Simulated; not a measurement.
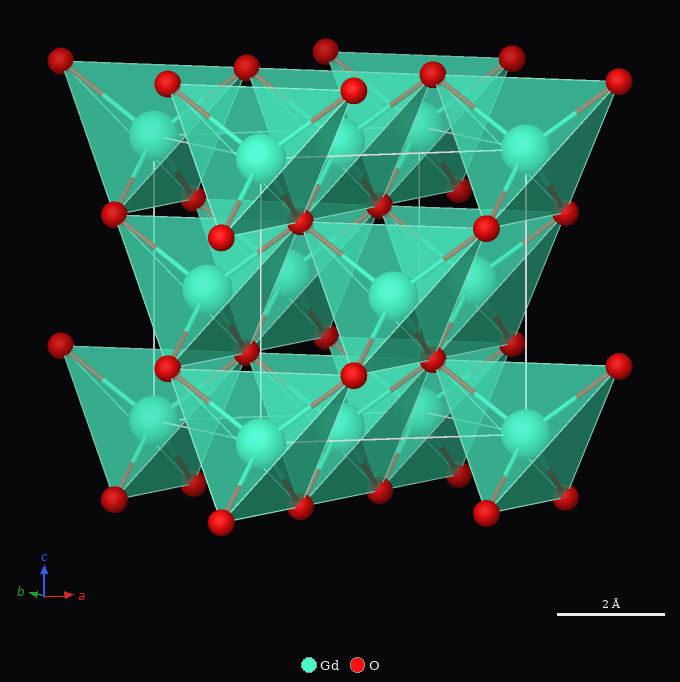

Figure 1. The structure as given in the input (polyhedral view of the cell 4 times as large as that of the calculation, set on its symmetry axes, seen at an oblique angle; polyhedra are completed across the faces of the cell). An atom can appear more than once, as a periodic image.

## Run report: GdO, single-point calculation (part 1 of 2)

The run: single-point calculation of GdO (F-43m, 2 atoms in the cell). Method and program: DFT, PBE, paw_fr, spin-orbit coupling.

The structure was built on a prototype by a generator; it need not be a known phase.

### The input
```yaml
crystal:
  lattice:
    - [0.0, 2.6934597603, 2.6934597603]
    - [2.6934597603, 0.0, 2.6934597603]
    - [2.6934597603, 2.6934597603, 0.0]
  atoms:
    - { symbol: Gd, position: [0.0, 0.0, 0.0], spin: 7.51, spin_axis: [0, 0, 1] }
    - { symbol: O, position: [0.25, 0.25, 0.25] }
basis:
  ecutwfc: 420
  xc_grid: 2
kpoints:
  mp_grid: { grid: [10, 10, 10] }
hamiltonian:
  xc: pbe
  pseudopotentials: { kind: paw_fr }
scf:
  occupations: { method: gaussian, width: 0.05 }
  lower_state_search: "off"
output:
  forces: true
  eigenvalues: true
  stress: true
magnetization:
  noncollinear: true
  spin_orbit: true
```

Run on 8 threads of Arm Neoverse V1, 24 GiB of memory available, shared host.

Launch command:
```bash
dft run input.yaml --threads 8 --pin off --max-ram 14336MiB --backend cpu --events-out ev --progress --plain --runs-dir out
```

### Log
```
Warning: output.stress: scf.convergence.dr2_threshold = 1e-7 eV (the SCF's general default) is looser than the 2e-10 eV advised for a printed stress (1e-10 eV for each atom of the cell: 2). What an SCF threshold leaves in a stress goes as its square root, and in the free energy as the threshold itself, and one threshold admits the most on a small cell: of the crystals measured, under no hybrid functional and no lock of the moments, on runs that ended without the residual-converged pass, on stresses that held no estimate of that error, the worst erred by over 100 MPa in a component at 1e-7 eV an atom and by under 5 at 1e-10. Set scf.convergence.dr2_threshold to 2e-10 eV or tighter. The threshold is an SCF's pass mark: one that does not reach it within its budget of iterations ends unconverged, or closes short of it on a stop that the run arms, and scf.convergence.dr2_threshold's page says what that costs each kind of run
band count auto-derived: 38, from the close of a first SCF at 32 (N_el = 24.0; filled up to band 24; 32 by the electrons, moments and atoms)
Engine: dft, aarch64-unknown-linux-gnu
Pseudopotentials: kind: paw_fr
Pseudopotential: Gd, paw_fr, valence charge 18, recommended cutoff 420 eV (normal), Gd.paw#standard-fr
Pseudopotential: O, paw_fr, valence charge 6, recommended cutoff 420 eV (normal), O.paw#standard-fr
Functional definition: PBE
  parameter kappa = 0.804
  parameter beta = 0.06672455060314922
  exchange = pbe_x(kappa = kappa, mu = beta*pi^2/3)
  correlation = pbe_c(beta = beta)
Crystal: 2 atoms, lattice volume = 39.081 Å³
Basis set: ecut = 420 eV, 749 PW (Γ), exchange–correlation on 54×54×54 points (8 copies of the dense FFT grid, shifted against one another)
Bands: 32, of which v1, the nominal top of the filled ones, is band 24 counted from 1 (23 counted from 0)
Symmetry: 4 space group operations + 4 with time reversal
Magnetic group: BNS 119.319 (UNI 979), of the structure as read, at distance tolerance 3.4e-5 Å
k-points: 158 of 1000 (time reversal used)
Projection manifold: j_resolved (fully-relativistic pseudo-atomic orbitals)
Non-local potential: Gd, projectors of the file, l = 0: 3, l = 1: 4, l = 2: 4, l = 3: 6
Non-local potential: O, projectors of the file, l = 0: 2, l = 1: 4, l = 2: 2
PAW form: soft (Blöchl's): semilocal exchange-correlation on the pseudo side does not see the compensation charge
PAW one-centre angular grid: Gd, 590 points (default); XC on 64 Gauss nodes
PAW one-centre angular grid: O, 110 points (default); XC on 64 Gauss nodes
Initial density: superposition of atomic densities (chi_scale 0.1, normalization cell, long waves kept (reshape's long-wave potential 0.00 eV rms))
Starting moments: Σ|m| = 7.51 μB on 1 of 2 sites
Initial wavefunctions: pseudopotential atomic-orbital guess
Functional: x = pbe(κ = 0.804, μ = 0.2195149727645171), c = pbe(β = 0.06672455060314922)
```

The run behind this (2 atoms in its input) took 28 s on 8 threads of Arm Neoverse V1. The machine was shared, so the time is rough. The program was a development build.
